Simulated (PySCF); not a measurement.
**ReNH: structure of the doublet**

The task is one start of a wider search on ReNH: the doublet, built as linear. It is relaxed, tested by its Hessian and followed downhill if it is a saddle.

Program: PySCF 2.14.0. Level of theory: PBE0, basis Re def2-TZVP with ECP60, N def2-TZVP, H def2-TZVP, scalar-relativistic core potentials, no spin–orbit coupling, density fitting. These are calculated values, not measurements.

## Step 1: Starting geometry

3 atoms, charge 0, spin multiplicity 2.

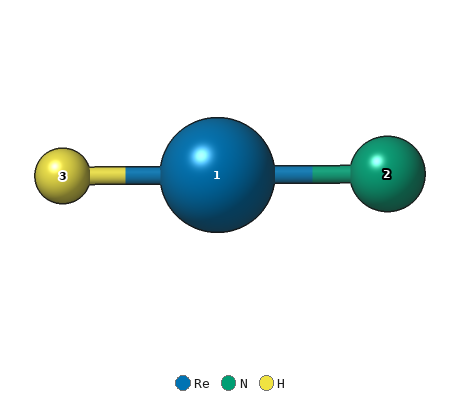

As it starts; rhenium blue, nitrogen teal, hydrogen yellow; atoms are numbered from 1 in the order of the file.

```xyz
3
charge 0 multiplicity 2
Re    0.0000    0.0000    0.1160
N     0.0000    0.0000   -1.6740
H     0.0000    0.0000    1.7460
```

## Step 2: Linear start, doublet: relaxation

One driver script runs all steps and calls PySCF; scf.py shows how it sets up the SCF of each step. The optimiser is the driver's own. Before each start the driver seeks the lowest SCF state from one or more starting densities and follows internal instabilities, so scf.py alone need not reach the same state.

The program finds C∞v symmetry in the start, which this walk keeps. Threshold on the gradient: 0.0003 Eh/bohr, with a further test on the energy change.

scf.py reads:

```python
from pyscf import gto, scf, dft
mol = gto.M(atom='''
Re     0.000000    -0.000000     0.115973
N      0.000000     0.000000    -1.674027
H      0.000000    -0.000000     1.745973''',
    basis={'Re': 'def2-TZVP', 'N': 'def2-TZVP', 'H': 'def2-TZVP'},
    ecp={'Re': 'def2-TZVP'},
    charge=0, spin=1)
mf = dft.UKS(mol, xc='PBE0')
mf.grids.atom_grid = (50, 194)
aux = {'Re': 'def2-universal-JKFIT', 'N': 'def2-universal-JKFIT', 'H': 'def2-universal-JKFIT'}
mf = mf.density_fit(auxbasis=aux)
mf.kernel()
```

Energy and gradient, step by step:

| step | energy (Eh) | change (kJ/mol) | largest symmetric gradient (Eh/bohr) |
| --- | --- | --- | --- |
| 0 | -133.402304 | 0.00 | 0.15294 |
| 1 | -133.427551 | -66.29 | 0.05326 |
| 2 | -133.432537 | -79.38 | 0.02668 |
| 3 | -133.433818 | -82.74 | 0.00835 |
| 4 | -133.433879 | -82.90 | 0.00136 |
| 5 | -133.433881 | -82.91 | 0.00007 |

The walk needed 8 s of wall time on 4 threads, shared host.

Geometry (Å) and forces (eV/Å) at some steps:

```
step 0
Re   0.000   0.000   0.116   0.000   0.000  -7.864
N    0.000   0.000  -1.674   0.000   0.000   4.383
H    0.000   0.000   1.746   0.000   0.000   3.481
step 1
Re   0.000   0.000   0.035   0.000   0.000  -2.739
N    0.000   0.000  -1.627   0.000   0.000   0.703
H    0.000   0.000   1.779   0.000   0.000   2.036
step 3
Re   0.000   0.000  -0.026   0.000   0.000  -0.429
N    0.000   0.000  -1.670   0.000   0.000   0.328
H    0.000   0.000   1.884   0.000   0.000   0.101
step 5
Re   0.000   0.000  -0.032   0.000   0.000   0.003
N    0.000   0.000  -1.671   0.000   0.000  -0.004
H    0.000   0.000   1.891   0.000   0.000   0.001
```

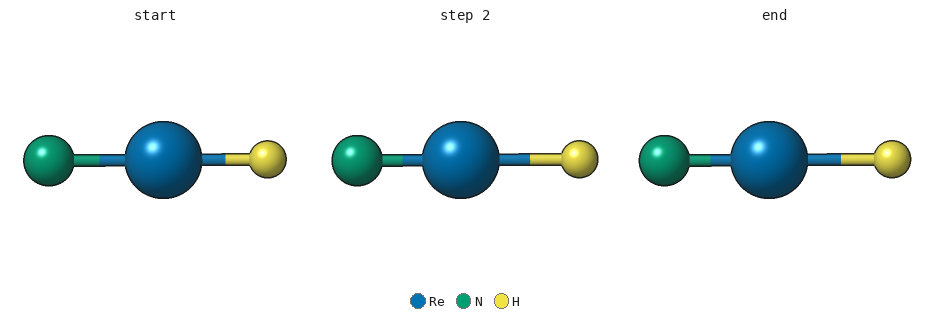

The geometry along the walk, at one scale.

It settles in C∞v symmetry, 82.9 kJ/mol below the start, after 5 steps: Re–H 1.923 Å, Re–N 1.638 Å; H–Re–N 180.0°.

## Step 3: Frequencies

The point is checked on the finer grid, and tightened if its gradient asks for it. The Hessian and the dipole derivatives come from central differences of analytic gradients, with steps of 0.01 bohr.

scf.py: that of step 2 with these lines changed.

```diff
@@ -3,3 +3,3 @@
-Re     0.000000    -0.000000     0.115973
-N      0.000000     0.000000    -1.674027
-H      0.000000    -0.000000     1.745973''',
+Re     0.000000     0.000000     0.103994
+N      0.000000    -0.000000    -1.534312
+H      0.000000     0.000000     2.027016''',
@@ -10 +10 @@
-mf.grids.atom_grid = (50, 194)
+mf.grids.atom_grid = (75, 302)
```

This SCF starts from the last density.

Log of the central SCF (cycles and frontier levels):

```text
init E= -133.433850217556
[... the frontier-level lines of each cycle are left out ...]
cycle= 1 E= -133.43385021499  delta_E= 2.57e-09  |g|= 8.83e-05  |ddm|= 6.63e-05
cycle= 2 E= -133.433850161117  delta_E= 5.39e-08  |g|= 0.000375  |ddm|= 0.000219
cycle= 3 E= -133.433850218446  delta_E= -5.73e-08  |g|= 5.78e-06  |ddm|= 0.000178
cycle= 4 E= -133.433850218578  delta_E= -1.32e-10  |g|= 4.57e-06  |ddm|= 1.86e-05
cycle= 5 E= -133.433850219183  delta_E= -6.05e-10  |g|= 2.41e-06  |ddm|= 0.000157
cycle= 6 E= -133.433850219228  delta_E= -4.5e-11  |g|= 1.73e-06  |ddm|= 2.23e-05
Extra cycle  E= -133.433850219234  delta_E= -5.8e-12  |g|= 4.38e-06  |ddm|= 7.28e-06
converged SCF energy = -133.433850219234  <S^2> = 1.5068817  2S+1 = 2.6509483
```

The whole step took 22 s.

Geometry: C∞v; Re–H 1.923 Å, Re–N 1.638 Å; H–Re–N 180.0°.

Harmonic modes (main isotopes):

```json
{"ω (cm⁻¹)": "591i", "IR (km/mol)": "173", "μ (u)": "1.13"}
{"ω (cm⁻¹)": "544i", "IR (km/mol)": "196", "μ (u)": "1.13"}
{"ω (cm⁻¹)": "1097", "IR (km/mol)": "45.8", "μ (u)": "11.42"}
{"ω (cm⁻¹)": "1522", "IR (km/mol)": "31.9", "μ (u)": "1.03"}
```

2 modes are imaginary, the largest at 591i cm⁻¹: a saddle point, not a minimum.

The SCF density has lower symmetry than the nuclear frame, so the modes carry no labels; pairs that should be degenerate can split.

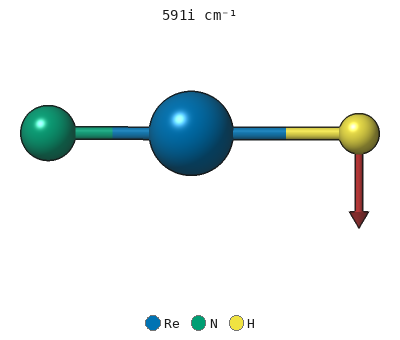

The imaginary mode, as arrows.

Constants and moments:

```
Dipole moment                                                   : 0.22 D
Highest occupied level                                          : -6.57 eV
Lowest empty level                                              : -3.86 eV
Rotational constants                                            : 0.4308 cm⁻¹
Zero-point energy (real modes)                                  : 15.7 kJ/mol
Principal polarisabilities                                      : 39.1, 43.6, 60.7 bohr³
Atomisation energy without zero-point energy                    : 584 kJ/mol
Principal traceless quadrupole moments about the centre of mass : -9.24, 3.61, 5.64 D Å
Spin squared ⟨S²⟩                                               : 1.507
```

Charges (e) and bond orders:

```
atom  Mulliken  Löwdin  polar tensor  spin (Mulliken)  Mayer order to Re1
 Re1      0.47    0.42          0.90             1.57                   –
  N2     -0.31   -0.20         -0.56            -0.42                3.05
  H3     -0.16   -0.22         -0.34            -0.15                0.95
```

Mulliken populations on Re1 (outside its core potential): s 2.95, p 6.24, d 5.30, f 0.05.

## Step 4: Following the imaginary mode

The start is the last point, displaced along its most imaginary mode.

The program finds Cs symmetry in the start, which this walk keeps. The walk stops when the largest gradient is under 0.0003 Eh/bohr and the energy has settled too.

scf.py: that of step 3 with these lines changed.

```diff
@@ -3,3 +3,3 @@
-Re     0.000000     0.000000     0.103994
-N      0.000000    -0.000000    -1.534312
-H      0.000000     0.000000     2.027016''',
+Re     0.001063    -0.000921     0.103994
+N     -0.007663     0.006637    -1.534312
+H     -0.090709     0.078562     2.027016''',
@@ -10 +10 @@
-mf.grids.atom_grid = (75, 302)
+mf.grids.atom_grid = (50, 194)
```

The optimiser's trace:

| step | energy (Eh) | change (kJ/mol) | largest symmetric gradient (Eh/bohr) |
| --- | --- | --- | --- |
| 0 | -133.434259 | 0.00 | 0.00483 |
| 1 | -133.435307 | -2.75 | 0.00911 |
| 2 | -133.438723 | -11.72 | 0.01447 |
| 3 | -133.446072 | -31.01 | 0.02981 |
| 4 | -133.454488 | -53.11 | 0.04080 |
| 5 | -133.465972 | -83.26 | 0.04839 |
| 6 | -133.471664 | -98.20 | 0.04503 |
| 7 | -133.473757 | -103.70 | 0.00502 |
| 8 | -133.473915 | -104.12 | 0.00123 |
| 9 | -133.473918 | -104.12 | 0.00009 |

The walk took 16 s.

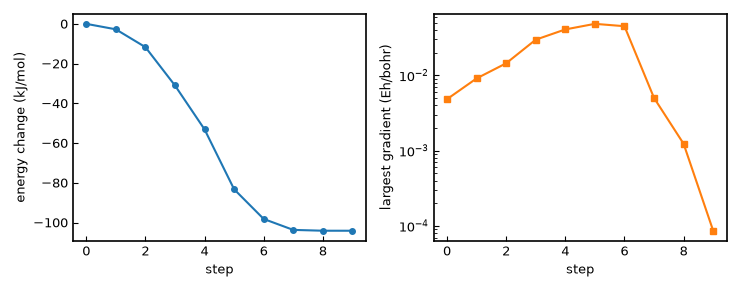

Energy and largest gradient along the walk.

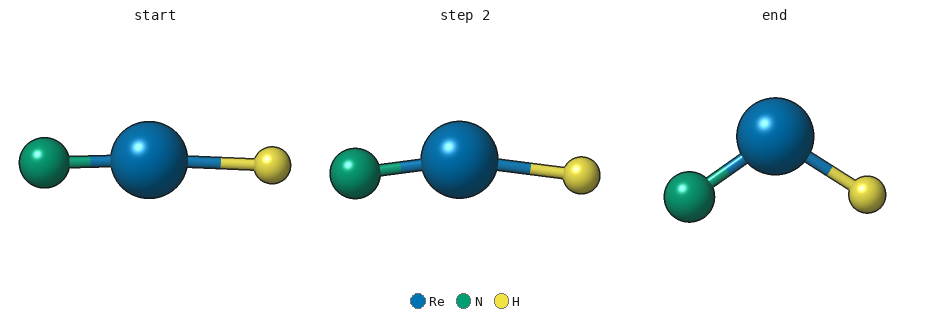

The geometry along the walk, at one scale.

End point (Cs, 9 steps, 104.1 kJ/mol gained): Re–H 1.704 Å, Re–N 1.644 Å; H–Re–N 112.4°.

## Step 5: Vibrations and properties at this point

The same treatment as at the point before.

scf.py: that of step 4 with these lines changed.

```diff
@@ -3,3 +3,3 @@
-Re     0.001063    -0.000921     0.103994
-N     -0.007663     0.006637    -1.534312
-H     -0.090709     0.078562     2.027016''',
+Re     0.051809    -0.044871     0.087319
+N     -0.644271     0.557995    -1.274350
+H     -0.659101     0.570840     1.508189''',
@@ -10 +10 @@
-mf.grids.atom_grid = (50, 194)
+mf.grids.atom_grid = (75, 302)
```

Log of the central SCF (cycles and frontier levels):

```text
init E= -133.473876436854
[... the frontier-level lines of each cycle are left out ...]
cycle= 1 E= -133.47387643242  delta_E= 4.43e-09  |g|= 0.000133  |ddm|= 0.000136
cycle= 2 E= -133.473876335845  delta_E= 9.66e-08  |g|= 0.000512  |ddm|= 0.000347
cycle= 3 E= -133.473876443801  delta_E= -1.08e-07  |g|= 1.84e-05  |ddm|= 0.000245
cycle= 4 E= -133.473876441019  delta_E= 2.78e-09  |g|= 1.64e-05  |ddm|= 0.000109
cycle= 5 E= -133.473876431543  delta_E= 9.48e-09  |g|= 2.61e-06  |ddm|= 0.000767
cycle= 6 E= -133.473876431583  delta_E= -3.96e-11  |g|= 2.62e-06  |ddm|= 1.32e-05
Extra cycle  E= -133.47387643164  delta_E= -5.74e-11  |g|= 4e-06  |ddm|= 2.01e-05
converged SCF energy = -133.47387643164  <S^2> = 1.7904349  2S+1 = 2.8568759
```

The whole step took 29 s.

Geometry: Cs; Re–H 1.704 Å, Re–N 1.644 Å; H–Re–N 112.4°.

Harmonic modes (main isotopes):

| symmetry | ω (cm⁻¹) | IR (km/mol) | μ (u) |
| --- | --- | --- | --- |
| a' | 633 | 15.3 | 1.09 |
| a' | 1126 | 99.6 | 14.44 |
| a' | 1951 | 76.8 | 1.02 |

All wavenumbers are real: a minimum.

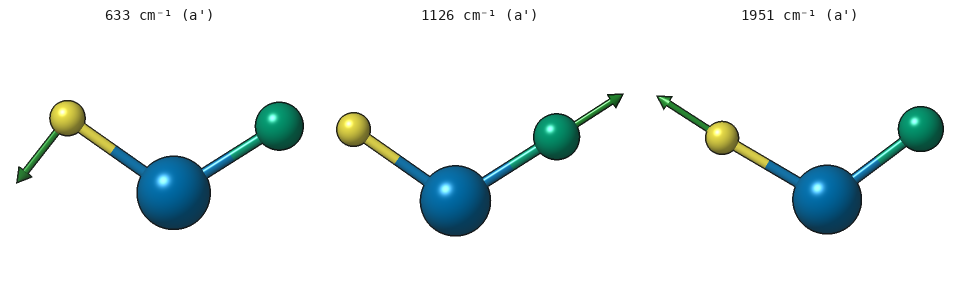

Displacements of 3 of the modes, as arrows (one member where a mode is degenerate).

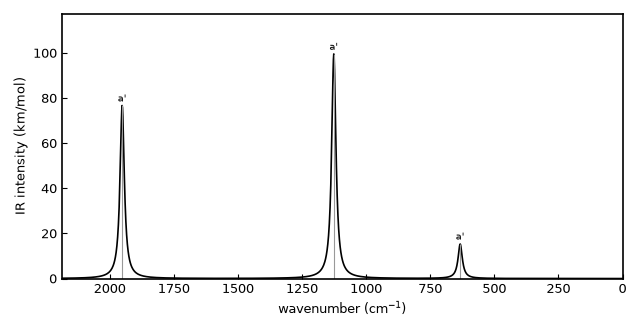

The harmonic infrared spectrum (widths in cm⁻¹). Lines are broadened to a width of 20 cm⁻¹ (Lorentzian).

Constants and moments:

| Quantity | Value |
| --- | --- |
| Dipole moment | 2.57 D |
| Highest occupied level | -5.41 eV |
| Lowest empty level | -3.47 eV |
| Rotational constants | 6.898, 0.4705, 0.4404 cm⁻¹ |
| Zero-point energy | 22.2 kJ/mol |
| Principal polarisabilities | 28.2, 37.5, 53.6 bohr³ |
| Atomisation energy without zero-point energy | 689 kJ/mol |
| Principal traceless quadrupole moments about the centre of mass | -3.33, -1.79, 5.12 D Å |
| Entropy at 298.15 K and 1 bar (electronic part: spin only) | 265.0 J/(mol K) |
| Heat capacity Cp at 298.15 K | 38.4 J/(mol K) |
| Enthalpy at 298.15 K above 0 K | 10.35 kJ/mol |
| Rotational symmetry number | 1 |
| Spin squared ⟨S²⟩ | 1.790 |

Populations by atom (charges in e):

| atom | Mulliken | Löwdin | polar tensor | spin (Mulliken) | Mayer order to Re1 |
| --- | --- | --- | --- | --- | --- |
| Re1 | 0.43 | 0.38 | 0.65 | 1.61 | – |
| N2 | -0.34 | -0.27 | -0.54 | -0.48 | 2.92 |
| H3 | -0.09 | -0.12 | -0.11 | -0.13 | 0.94 |

Outer orbital energies (eV). α occupied: -49.90, -20.52, -10.63, -10.18, -9.88, -9.03, -8.02, -7.90; empty: -2.64, -2.60, -1.13, 0.44. β occupied: -48.67, -48.50, -21.18, -10.74, -10.02, -9.87, -9.51, -5.41; empty: -3.47, -3.11, -1.92, -1.02.

Mulliken populations on Re1 (outside its core potential): s 2.92, p 6.40, d 5.21, f 0.04.

## Step 6: All stationary points

| spin | group | bonds | imaginary modes (cm⁻¹) | ΔE (kJ/mol) | with zero-point energy |
| --- | --- | --- | --- | --- | --- |
| broken-symmetry (Ms = 1/2) | Cs | Re–H 1.704 Å, Re–N 1.644 Å | none | 0.0 | 0.0 |
| broken-symmetry (Ms = 1/2) | C∞v (density of lower symmetry) | Re–H 1.923 Å, Re–N 1.638 Å | 591i, 544i | 105.1 | – |

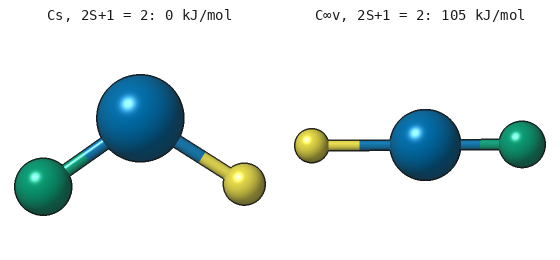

The points, lowest first (rhenium blue, nitrogen teal, hydrogen yellow).

## Step 7: What came out

```
                                          quantity                                      value
                                           minimum             broken-symmetry (Ms = 1/2), Cs
                                          geometry  Re–H 1.704 Å, Re–N 1.644 Å; H–Re–N 112.4°
                                wavenumbers (cm⁻¹)             633 (a'), 1126 (a'), 1951 (a')
                                     dipole moment                                     2.57 D
highest occupied, lowest empty level (either spin)                            -5.41, -3.47 eV
                        polar-tensor charge of Re1                                    +0.65 e
                                 zero-point energy                                22.2 kJ/mol
                               entropy at 298.15 K                            265.0 J/(mol K)
         atomisation energy (no zero-point energy)                                 689 kJ/mol
                                              ⟨S²⟩                                      1.790
```

**Reading.** From C∞v at the start the molecule goes to a Cs minimum, after a stop at a second-order saddle point 105.1 kJ/mol higher, from which it was pushed off along an imaginary mode. The determinant is spin-contaminated (⟨S²⟩ = 1.79 against 0.75), so it is no pure spin state. The strongest infrared band lies at 1126 cm⁻¹ (a', stretch). Only this shape and spin were tried, so other structures or states may lie lower. The determinant is spin-contaminated (⟨S²⟩ = 1.79, pure value 0.75). One determinant may miss the lowest occupation of an open d or f shell. Spin–orbit coupling, left out here, can matter for elements this heavy.

The search up to here needed 83 s of wall time on 4 threads, shared host.
